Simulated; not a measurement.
**CH5NSi2 (SMILES [SiH3][SiH]1C=N1): density, localisation and related maps**

```json
{"atom": "Si", "x (Å)": "-0.9832", "y (Å)": "0.9026", "z (Å)": "-0.8983"}
{"atom": "Si", "x (Å)": "-0.0484", "y (Å)": "-0.7713", "z (Å)": "0.4115"}
{"atom": "C", "x (Å)": "1.6934", "y (Å)": "-0.7671", "z (Å)": "0.8376"}
{"atom": "N", "x (Å)": "1.0241", "y (Å)": "-0.2631", "z (Å)": "1.7880"}
{"atom": "H", "x (Å)": "-1.2763", "y (Å)": "0.3793", "z (Å)": "-2.2594"}
{"atom": "H", "x (Å)": "-2.2516", "y (Å)": "1.3982", "z (Å)": "-0.3012"}
{"atom": "H", "x (Å)": "-0.0053", "y (Å)": "2.0165", "z (Å)": "-0.9924"}
{"atom": "H", "x (Å)": "-0.8323", "y (Å)": "-2.0073", "z (Å)": "0.6463"}
{"atom": "H", "x (Å)": "2.7680", "y (Å)": "-0.9339", "z (Å)": "0.7507"}
```

Geometry: PBE0-D4/def2-TZVP.

Method: RKS PBE0-D4/def2-TZVPP.

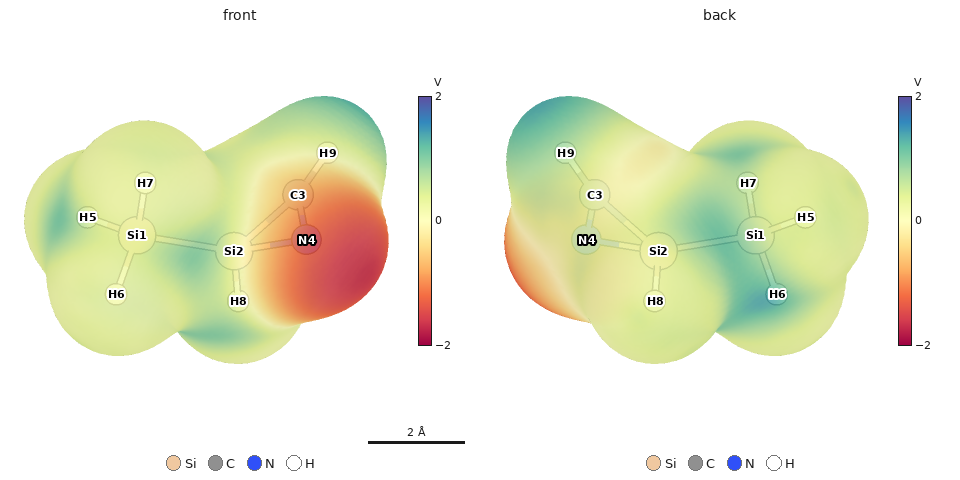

Figure 1. The electrostatic potential painted on the density surface at 0.002 e/bohr³, seen from the front and from behind; the colour scale runs from red (negative) to blue (positive).

**Where is the surface potential most negative and most positive?**

The most negative region (about −1.7 V, or −39 kcal/mol for a unit charge) lies over N4, the most positive (about +1.3 V, or +30 kcal/mol for a unit charge) over Si1 and H9. N4 is a likely acceptor of a hydrogen bond.

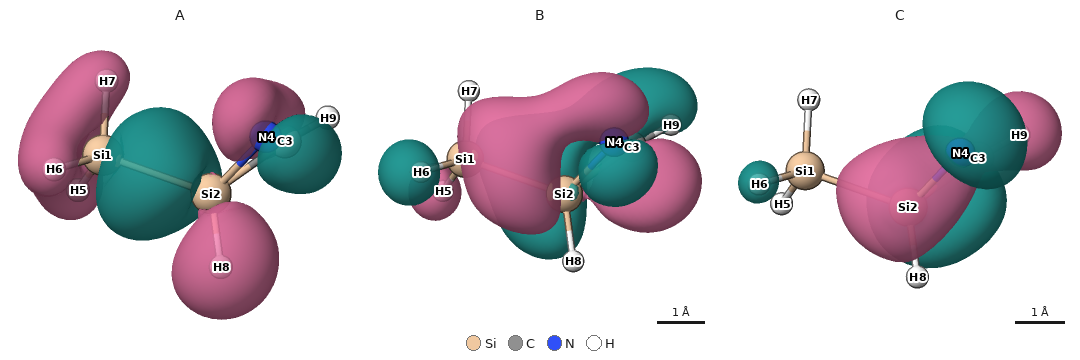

Figure 2. Three frontier orbitals at ±0.08 Å⁻³ᐟ² (teal and pink are the two phases), in no order.

**Order the three orbitals by energy and name them.**

A is the HOMO−1 (−8.40 eV). It lies mainly on Si1 (about 30 %), Si2 (about 30 %), H8 (about 15 %), N4 (about 10 %) and C3 (about 10 %). C is the HOMO (−6.68 eV). Its weight (Hirshfeld) is mainly on N4 (about 40 %), Si2 (about 30 %) and C3 (about 20 %). B is the LUMO (−1.01 eV). It lies mainly on Si2 (about 25 %), C3 (about 25 %), N4 (about 20 %) and Si1 (about 15 %).

**What is the HOMO–LUMO gap?**

5.67 eV between the orbital energies.

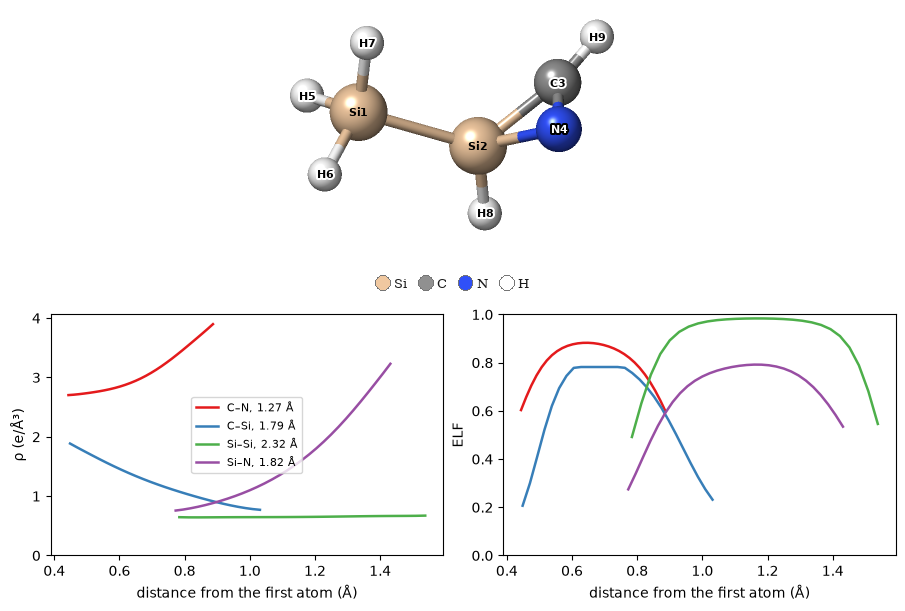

Figure 3. Total electron density and electron localisation function along straight lines between neighbouring atoms. The curves leave out the atomic cores. The structure is drawn too.

**What can be read from the curves?**

C–N (1.27 Å): the density is about 2.9 e/Å³ at the midpoint; the ELF peaks at about 0.90 between the atoms; a multiple bond.
C–Si (1.79 Å): ρ at the midpoint is about 0.9 e/Å³; the ELF peaks at about 0.80 in the valence shell of C, 0.6 Å from its nucleus, and is about 0.55 at the midpoint.
Si–Si (2.32 Å): ρ is about 0.65 e/Å³ halfway; the ELF peaks at about 1 between the atoms (localised, covalent bonding).
Si–N (1.82 Å): ρ is about 0.92 e/Å³ halfway; the ELF peaks at about 0.80 between the atoms, as expected for a polar covalent bond.

Run time: the PBE0-D4/def2-TZVPP single point behind this (9 atoms in its input) took 3.5 s of wall time on 2 threads of Arm Neoverse V1. The command was `dft run in.yaml --threads 2 --pin off --events-out ev --progress --plain --max-ram 4352MiB`. The host was shared, so the time is rough. The program was a development build.
